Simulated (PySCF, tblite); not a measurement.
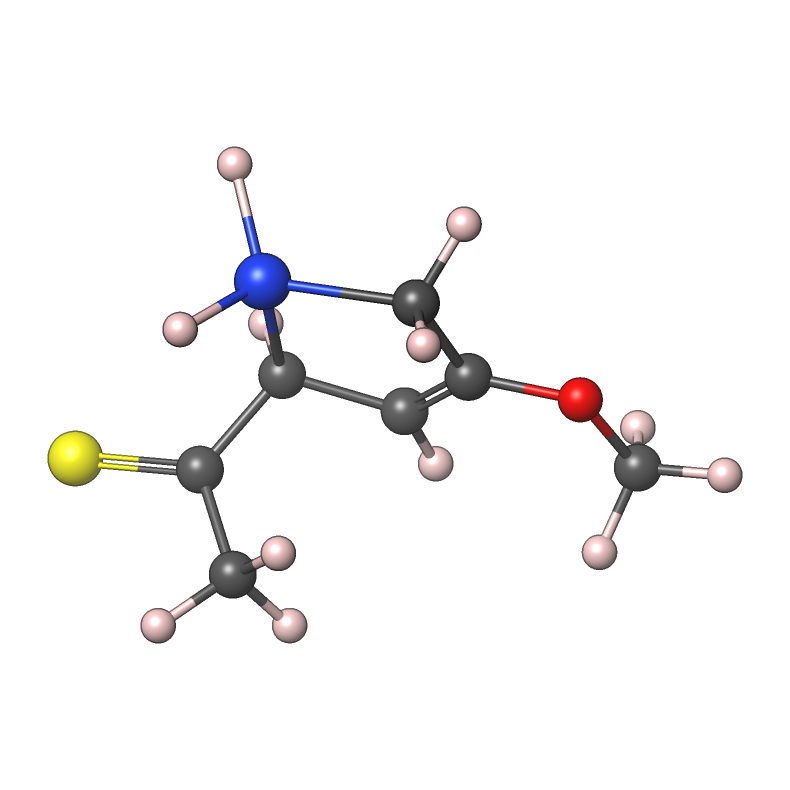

Ball-and-stick drawing of a structure. Colours: carbon dark grey, oxygen red, sulfur yellow, silicon blue, hydrogen pink.

The geometry was computed by an optimisation with GFN2-xTB. A GFN2-xTB frequency run at this geometry shows a minimum.

Question: Count the atoms of each element.

Answer: C7H12OSSi, 22 atoms: 7 carbon, 12 hydrogen, 1 oxygen, 1 sulfur and 1 silicon.

Question: How many bonds of each kind are drawn?

Answer: 10 C–H, 5 C–C, 2 C–O, 2 C–Si, 2 Si–H, 1 C–S.

The parts below concern this one geometry. Atoms keep their numbers from picture to picture.

## Geometry

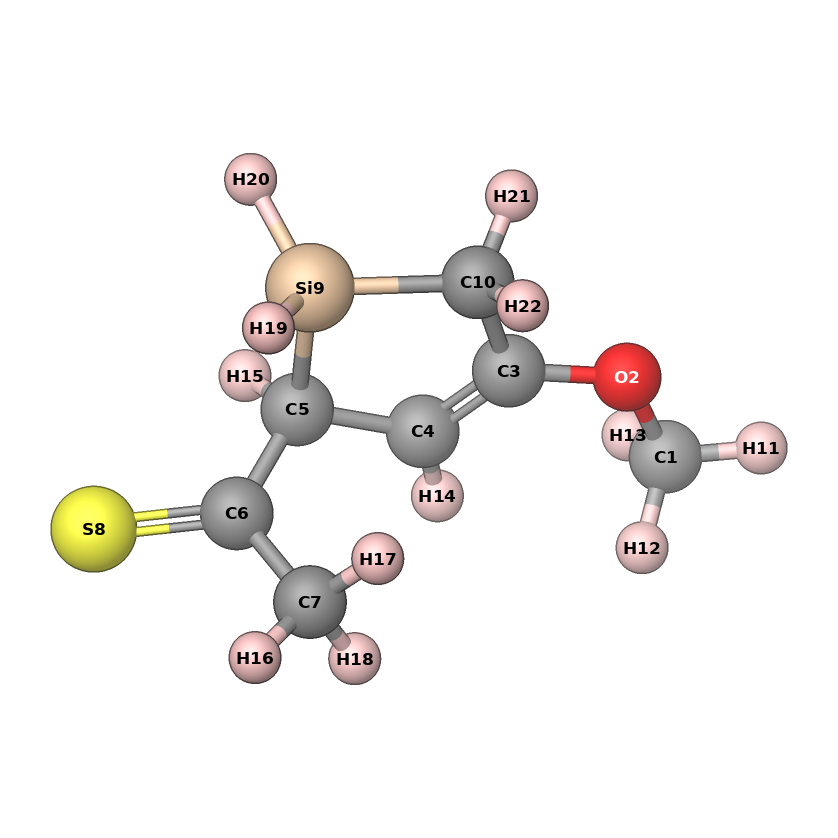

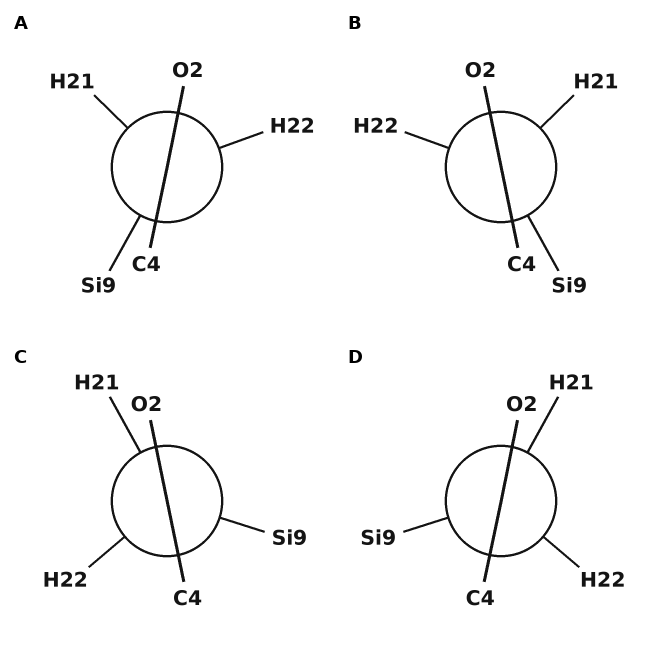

Distant atoms are faded towards the background colour. Bonds that would overlap in a projection are set slightly apart. A GFN2-xTB frequency run at this geometry shows a minimum.

Question: Which Newman projection shows the view along C3–C10, with C3 in front?

Answer: B. The torsion angle O2–C3–C10–Si9 is 179°, antiperiplanar (anti).

## NMR shielding

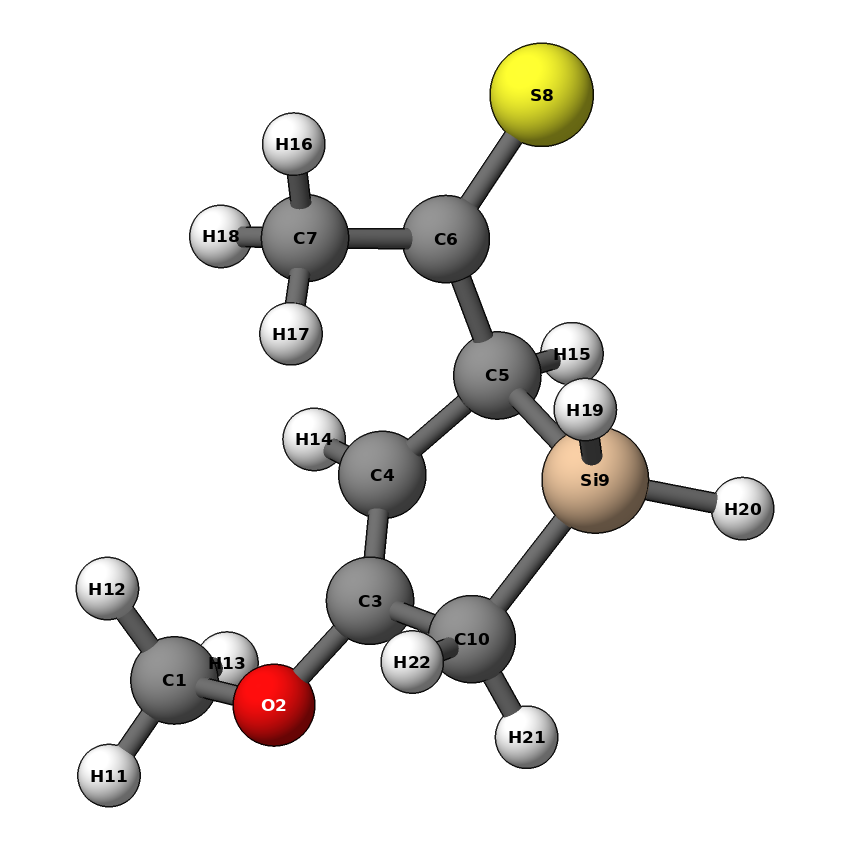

A GFN2-xTB frequency run at this geometry shows a minimum. Level of theory: GIAO PBE0/pcSseg-1 NMR shielding, non-relativistic, gas phase (PySCF 2.14.0). Principal shieldings σ11 ≤ σ22 ≤ σ33, span Ω = σ33 − σ11, skew κ = 3(σiso − σ22)/Ω.

Give the shielding tensors of the S atoms.

```
atom      σ11     σ22    σ33    σiso       Ω      κ
  S8  −1287.7  −304.2  545.3  −348.9  1833.0  −0.07
```

Shieldings and span in ppm.

## Ring current

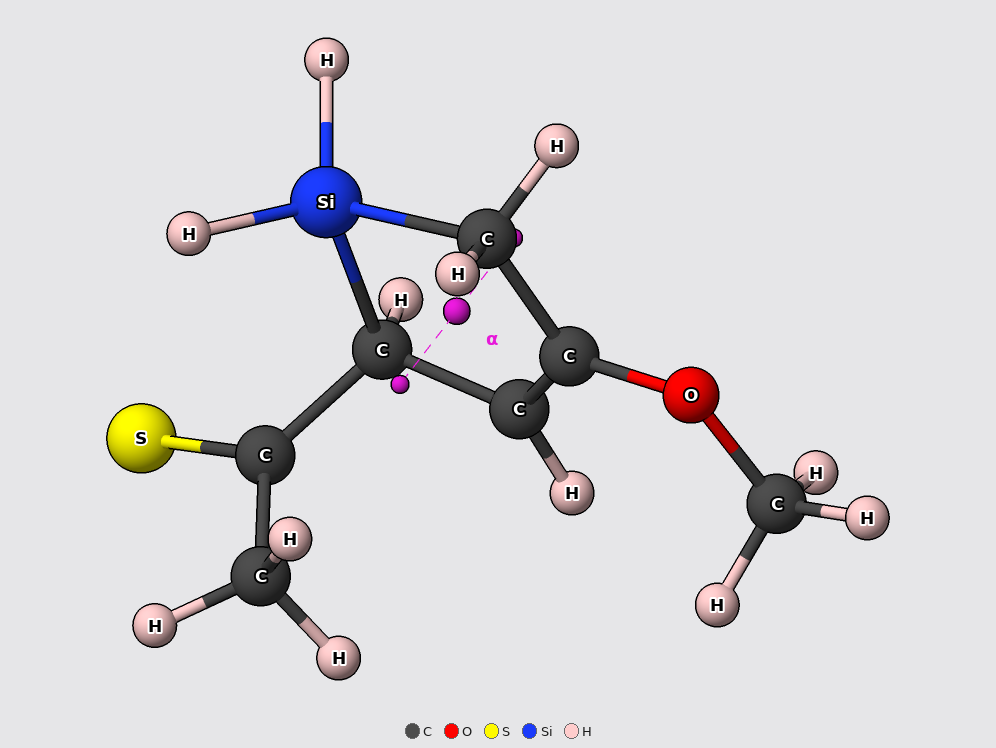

The small points mark where nucleus-independent chemical shifts (NICS) were computed: at the centre of each lettered ring and 1 Å above and below it. A GFN2-xTB frequency run at this geometry shows a minimum. Level of theory: GIAO PBE0/pcSseg-1 NMR shielding, non-relativistic, gas phase (PySCF 2.14.0).

Give NICS(0), NICS(1) and the out-of-plane component NICS(1)zz for each ring (means of the two sides).

| ring | members | NICS(0) | NICS(1) | NICS(1)zz |
| --- | --- | --- | --- | --- |
| α | C4Si | −3.7 | −2.8 | −1.3 |

Values in ppm.

Question: What do the values say about the ring currents?

Answer: Ring α: weak, as in a non-aromatic ring. NICS is one index among several.

## Dipole moment

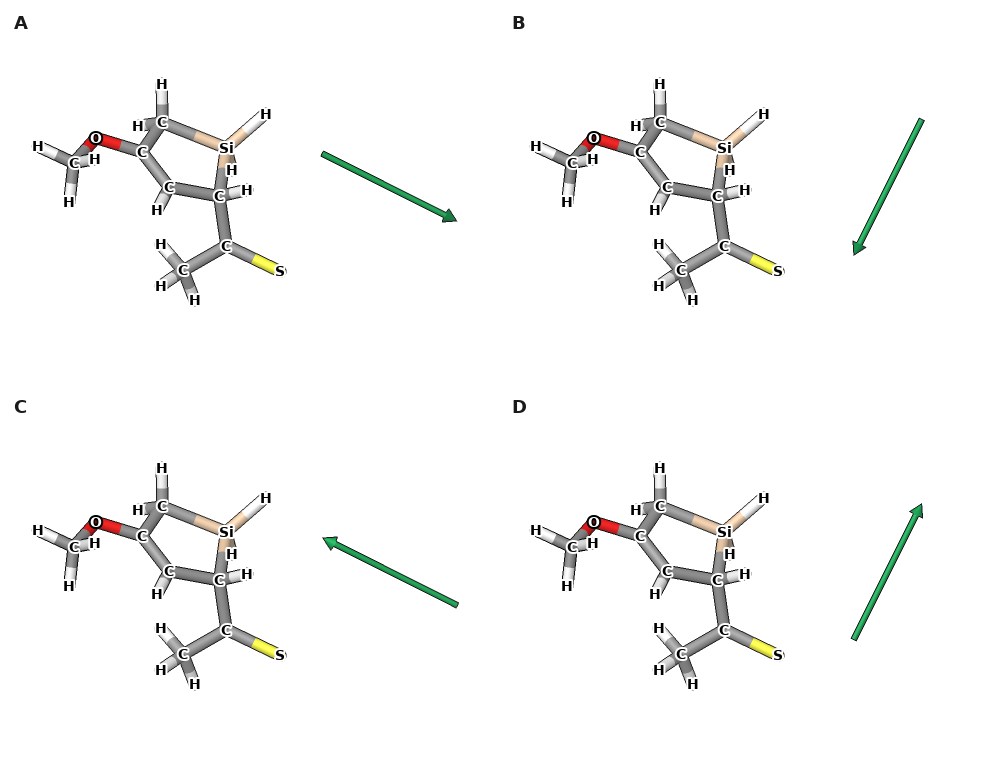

The same molecule four times, each with an arrow. A GFN2-xTB frequency run at this geometry shows a minimum. Level of theory: PBE0/pcSseg-1, gas phase (PySCF 2.14.0).

Question: Which arrow points along the dipole moment, from the negative to the positive end?

Answer: C. The dipole moment is 3.85 D.

## Quadrupole coupling

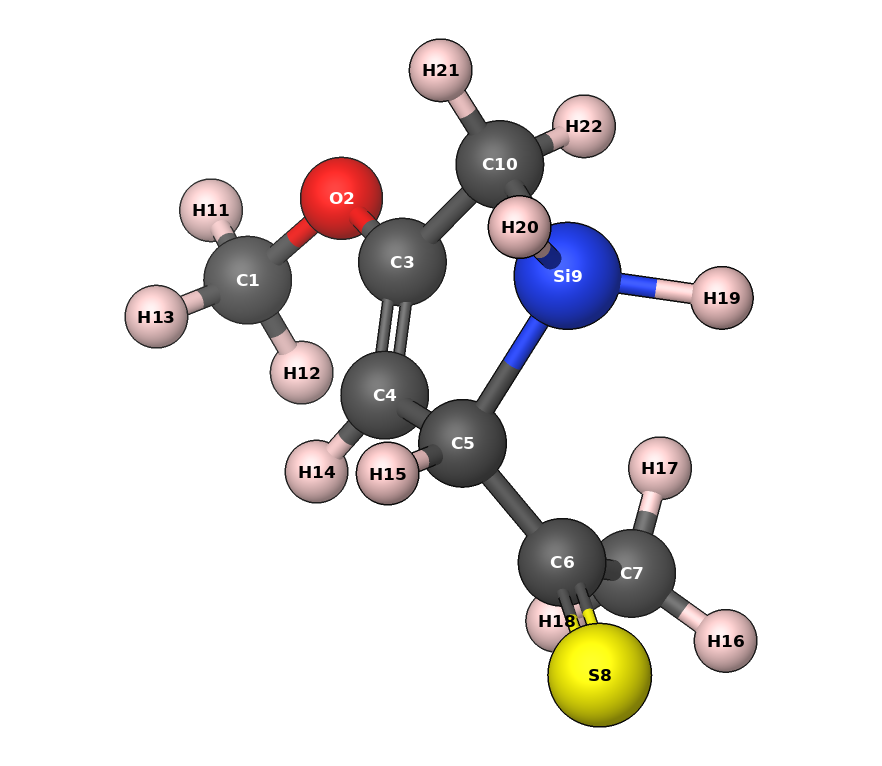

A GFN2-xTB frequency run at this geometry shows a minimum. Electric field gradients from the ground-state density, PBE0/pcSseg-1 (PySCF 2.14.0), non-relativistic apart from any core potentials.

Give the largest field-gradient component, the quadrupole coupling constant and the asymmetry for 17O at O2 (Q = −25.6 mb), 33S at S8 (Q = −67.81 mb).

```csv
atom,V_zz (a.u.),e²qQ/h (MHz),η
O2,1.886,−11.34,0.66
S8,−2.769,44.1,0.05
```

The geometry is semi-empirical. Around Si such bond lengths and angles can be off by a tenth of an ångström or more and by several degrees, and values that hang on the shape move with them.

Wall-clock with 22 atoms in the input: PBE0/pcSseg-1 NMR shielding in PySCF, 2.2 min, on one thread of Arm Neoverse N1. Time covers all that its run computed. The hosts were shared with other jobs.
